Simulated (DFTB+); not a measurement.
CH6BGeNS: single-point calculation

The run: single-point calculation of CH6BGeNS. Method and program: GFN2-xTB, R-SCC, dispersion built in, COSMO solvent water (DFTB+ 25.1).

The geometry: force field.

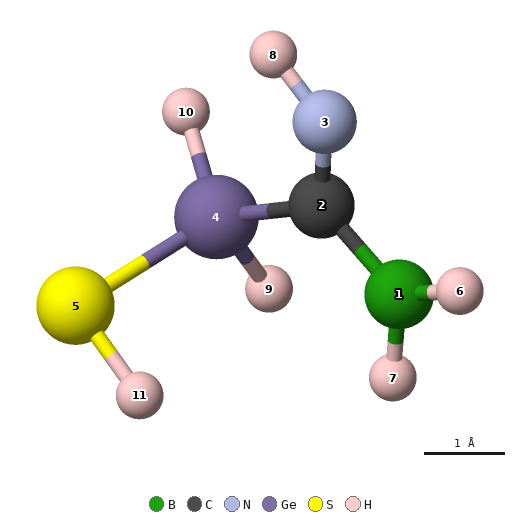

The structure (ball-and-stick view, seen at a tilt; atoms are numbered from 1 in the order of the input). Sticks mark near contacts.

**Key numbers**

| quantity | value |
| --- | --- |
| outcome | converged |
| Mermin free energy | −14.470422 hartree |
| solvation energy | −0.008077 hartree |
| basis functions | 36 |
| HOMO | −9.91 eV |
| LUMO | −8.76 eV |
| dipole moment | 2.70 D |
| hardware | 1 thread of Intel Xeon (Emerald Rapids), 192 GiB of memory available, shared host |
| peak memory | 0.07 GiB |

**Notes**

Settings chosen away from the usual ones: angular_grid. These settings are looser than, or depart from, a standard set-up, so the numbers are not reference values for this system.

**Input file (dftb_in.hsd)**
```
Geometry = xyzFormat {
  <<< "input.xyz"
}

Hamiltonian = xTB {
  Method = "GFN2-xTB"
  Solvation = Cosmo {
    Solvent = fromName {
      "water"
    }
    RadiiScaling {
      B = 1.1
      C = 1.1
      N = 1.1
      Ge = 1.1
      S = 1.1
      H = 1.1
    }
    AngularGrid = 26
    FreeEnergyShift [kcal/mol] = 0.0
    Solver = DomainDecomposition {
      MaxMoment = 10
      Accuracy = 1e-08
    }
  }
}

Options {
  WriteResultsTag = Yes
}

InputVersion = 25.1
```

**File input.xyz**
```
11

B     -0.606000     0.332100     1.664500
C      0.480600    -0.010300     0.654300
N      1.674700     0.225400     0.951700
Ge     0.105300    -0.734200    -1.068500
S     -0.473400     0.900900    -2.475500
H     -0.392500     0.870900     2.699700
H     -1.758400     0.198300     1.365600
H      2.513200     0.017600     0.308500
H     -1.187100    -1.669500    -0.874600
H      1.238100    -1.543100    -1.600200
H     -1.529100     1.354900    -1.604900
```

Command:
```bash
dftb+ > dftb.out
```

**What the program printed**
```
|  DFTB+ development version (commit: a23bfb2)

Reading input file 'dftb_in.hsd'
Parser version: 14

--------------------------------------------------------------------------------

Processed input in HSD format written to 'dftb_pin.hsd'

Starting initialization...
--------------------------------------------------------------------------------
OpenMP threads:              1
Chosen random seed:          54118633
Current stacksize:           unlimited
Mode:                        Static calculation
Self consistent charges:     Yes
SCC-tolerance:                 0.100000E-04
Max. scc iterations:                    100
Shell resolved Hubbard:      Yes
Spin polarisation:           No
Nr. of up electrons:            14.000000
Nr. of down electrons:          14.000000
Periodic boundaries:         No
Electronic solver:           Relatively robust
Mixer:                       Broyden mixer
Mixing parameter:                  0.200000
Nr. of chrg. vec. in memory:            100
Max. SCC-cycles:                        100
tblite library version:      0.3.0
-> parametrization:          GFN2-xTB
-> repulsion:                Yes
-> dispersion:               Yes
-> halogen bonding:          No
-> electrostatics:           Yes
   -> isotropic:             Yes
   -> anisotropic:           Yes
   -> third-order:           Yes
Electronic temperature:              0.950045E-03 H      0.258520E-01 eV
Initial charges:             Set automatically (system chrg:   0.000E+00)
Included shells:             B:  s, p
                             C:  s, p
                             N:  s, p
                            Ge:  s, p, d
                             S:  s, p, d
                             H:  s
Solvation:                   conductor like screening model
Dielectric constant:           7.850000E+01
Free energy shift:             0.000000E+00 H      0.000000E+00 eV
Grid points:                   2.860000E+02 total            26 per atom
Solver:                      domain decomposition
SASA model:                  No
Solvated fields rescaled:    Yes
Extra options:
                             Mulliken analysis

--------------------------------------------------------------------------------

***  Geometry step: 0

 iSCC Total electronic   Diff electronic      SCC error
    1   -0.14518166E+02    0.00000000E+00    0.13005149E+01
    2   -0.14581429E+02   -0.14518166E+02    0.10763743E+01
    3   -0.14584773E+02   -0.63263595E-01    0.63881285E+00
    4   -0.14583056E+02   -0.33439540E-02    0.20364271E+00
    5   -0.14584770E+02    0.17168209E-02    0.72403484E-01
    6   -0.14585286E+02   -0.17136545E-02    0.39830501E-01
    7   -0.14586104E+02   -0.51570192E-03    0.27384224E-01
    8   -0.14585948E+02   -0.81877407E-03    0.16209035E-01
    9   -0.14586236E+02    0.15625248E-03    0.15072200E-01
   10   -0.14586209E+02   -0.28806125E-03    0.65261405E-02
   11   -0.14586167E+02    0.27312108E-04    0.10421194E-02
   12   -0.14586169E+02    0.41376565E-04    0.53156066E-03
   13   -0.14586166E+02   -0.19252447E-05    0.36283924E-03
   14   -0.14586171E+02    0.32598206E-05    0.93878191E-04
   15   -0.14586172E+02   -0.49207359E-05    0.44753002E-04
   16   -0.14586172E+02   -0.64439633E-06    0.41761947E-04
   17   -0.14586172E+02    0.20343369E-06    0.49281846E-05

Total Energy:                      -14.4704222857 H         -393.7602 eV
Extrapolated to 0K:                -14.4704222857 H         -393.7602 eV
Total Mermin free energy:          -14.4704222857 H         -393.7602 eV
Force related energy:              -14.4704222857 H         -393.7602 eV

Cavity information written to dftbp.cosmo

--------------------------------------------------------------------------------
--------------------------------------------------------------------------------
SCC                                    +       0.10 ( 97.3%)       0.10 ( 97.2%)
--------------------------------------------------------------------------------
Missing                                +       0.00 (  2.7%)       0.00 (  2.8%)
Total                                  =       0.11 (100.0%)       0.11 (100.0%)
--------------------------------------------------------------------------------
```

**File detailed.out**
```
Fermi distribution function

Calculation with static geometry

********************************************************************************
 iSCC Total electronic   Diff electronic      SCC error
   17   -0.14586172E+02    0.20343369E-06    0.49281846E-05
********************************************************************************

 Total charge:     0.00000000

 Atomic gross charges (e)
 Atom           Charge
    1       0.26252337
    2       0.01989049
    3      -0.30020884
    4       0.19448568
    5      -0.37098699
    6      -0.06403006
    7      -0.06922193
    8       0.15035016
    9      -0.04856037
   10       0.01357472
   11       0.21218378

Nr. of electrons (up):     28.00000000
Atom populations (up)
 Atom       Population
    1       2.73747663
    2       3.98010951
    3       5.30020884
    4       3.80551432
    5       6.37098699
    6       1.06403006
    7       1.06922193
    8       0.84964984
    9       1.04856037
   10       0.98642528
   11       0.78781622

l-shell populations (up)
 Atom Sh.   l       Population
    1   1   0       0.96029048
    1   2   1       1.77718615
    2   1   0       1.16032757
    2   2   1       2.81978193
    3   1   0       1.49349649
    3   2   1       3.80671234
    4   1   0       1.62631385
    4   2   1       1.90801436
    4   3   2       0.27118611
    5   1   0       2.00590639
    5   2   1       4.35058212
    5   3   2       0.01449848
    6   1   0       1.06403006
    7   1   0       1.06922193
    8   1   0       0.84964984
    9   1   0       1.04856037
   10   1   0       0.98642528
   11   1   0       0.78781622

Orbital populations (up)
 Atom Sh.   l   m       Population  Label
    1   1   0   0       0.96029048  s
    1   2   1  -1       0.20820457  p_y
    1   2   1   0       0.72010067  p_z
    1   2   1   1       0.84888090  p_x
    2   1   0   0       1.16032757  s
    2   2   1  -1       0.82738988  p_y
    2   2   1   0       1.00356656  p_z
    2   2   1   1       0.98882550  p_x
    3   1   0   0       1.49349649  s
    3   2   1  -1       1.18802923  p_y
    3   2   1   0       1.51021893  p_z
    3   2   1   1       1.10846418  p_x
    4   1   0   0       1.62631385  s
    4   2   1  -1       0.60899525  p_y
    4   2   1   0       0.61150582  p_z
    4   2   1   1       0.68751329  p_x
    4   3   2  -2       0.07527394  d_xy
    4   3   2  -1       0.03604389  d_yz
    4   3   2   0       0.01879481  d_z2
    4   3   2   1       0.03551822  d_xz
    4   3   2   2       0.10555526  d_x2-y2
    5   1   0   0       2.00590639  s
    5   2   1  -1       1.49772737  p_y
    5   2   1   0       1.41279257  p_z
    5   2   1   1       1.44006217  p_x
    5   3   2  -2       0.00035864  d_xy
    5   3   2  -1       0.00525076  d_yz
    5   3   2   0       0.00468286  d_z2
    5   3   2   1       0.00127321  d_xz
    5   3   2   2       0.00293301  d_x2-y2
    6   1   0   0       1.06403006  s
    7   1   0   0       1.06922193  s
    8   1   0   0       0.84964984  s
    9   1   0   0       1.04856037  s
   10   1   0   0       0.98642528  s
   11   1   0   0       0.78781622  s

Fermi level:                        -0.3430843494 H           -9.3358 eV
Band energy:                       -14.2210289719 H         -386.9739 eV
TS:                                  0.0000000000 H            0.0000 eV
Band free energy (E-TS):           -14.2210289719 H         -386.9739 eV
Extrapolated E(0K):                -14.2210289719 H         -386.9739 eV
Input / Output electrons (q):     28.0000000000     28.0000000000

Energy H0:                         -14.6258302266 H         -397.9891 eV
Energy SCC:                          0.0477357624 H            1.2990 eV
Solvation energy:                   -0.0080774106 H           -0.2198 eV
Total Electronic energy:           -14.5861718749 H         -396.9099 eV
Repulsive energy:                    0.1233296943 H            3.3560 eV
Total energy:                      -14.4704222857 H         -393.7602 eV
Extrapolated to 0:                 -14.4704222857 H         -393.7602 eV
Total Mermin free energy:          -14.4704222857 H         -393.7602 eV
Force related energy:              -14.4704222857 H         -393.7602 eV

Non-constrained calculation

SCC converged

Dipole moment:   -0.15044059   -0.80426107    0.67826751 au
Dipole moment:   -0.38238187   -2.04422789    1.72398419 Debye
```

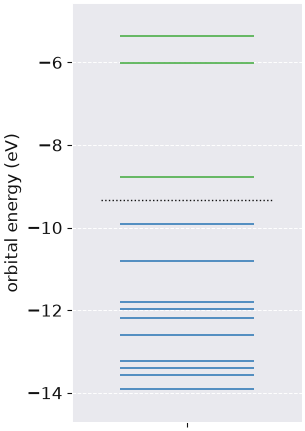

Orbital energies near the frontier; the dotted line parts filled from empty levels, and levels within 0.02 eV of each other stand side by side. Highest filled −9.91 eV, lowest empty −8.76 eV, 1.15 eV apart.

The DFTB+ run behind this (11 atoms in its input) took 0.14 s (wall time) on one thread of Intel Xeon Platinum 8559C (Emerald Rapids). The machine was shared with other jobs, which can slow a run.
